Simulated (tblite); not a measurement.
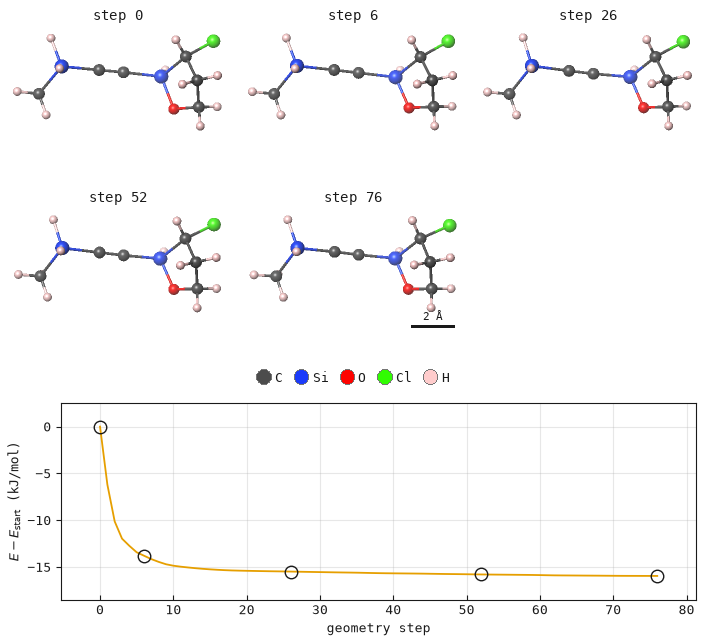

Frames of a relaxation of C$_{6}$H$_{11}$ClOSi$_{2}$, marked on the history of the run. A ball-and-stick model, seen at a tilt.

Level of theory: GFN2-xTB geometry optimisation, gas phase (tblite 0.8.0). 

Describe the path.

Answer. The atom that moves furthest after the best rigid fit is an H atom (0.20 Å). By element the largest moves are H 0.20 Å, Cl 0.13 Å, C 0.11 Å, O 0.10 Å, Si 0.09 Å. Among the contacts that change: O–Si 1.693 → 1.635 Å, H–Si 1.490 → 1.454 Å, C–Si 1.882 → 1.848 Å, C–Si 1.866 → 1.898 Å. Bond angles that change, for instance: Si–O–C 110.3° → 114.9°, C–Si–C 111.6° → 107.4°, H–Si–H 107.3° → 110.8°. Over 76 geometry steps the energy falls by 15.9 kJ/mol. The run took 1.2 s on 1 thread of Intel(R) Xeon(R) Platinum 8488C, with other jobs on the host. From step 0 to 6: the O atom moves most (0.06 Å), energy −13.8 kJ/mol. From step 6 to 26: an H atom moves most (0.09 Å), energy −1.69 kJ/mol. From step 26 to 52: an H atom moves most (0.08 Å), energy −0.31 kJ/mol. From step 52 to 76: an H atom moves most (0.07 Å), energy −0.16 kJ/mol.

```csv
step,"E − E(0), kJ/mol"
0,0.00
1,-6.18
2,-10.13
3,-11.96
4,-12.73
5,-13.42
6,-13.78
7,-14.15
8,-14.44
9,-14.70
10,-14.85
13,-15.12
17,-15.33
20,-15.40
24,-15.45
27,-15.49
31,-15.55
34,-15.58
38,-15.65
41,-15.67
45,-15.71
48,-15.74
52,-15.78
55,-15.81
59,-15.84
62,-15.88
66,-15.90
69,-15.92
73,-15.94
76,-15.94
```
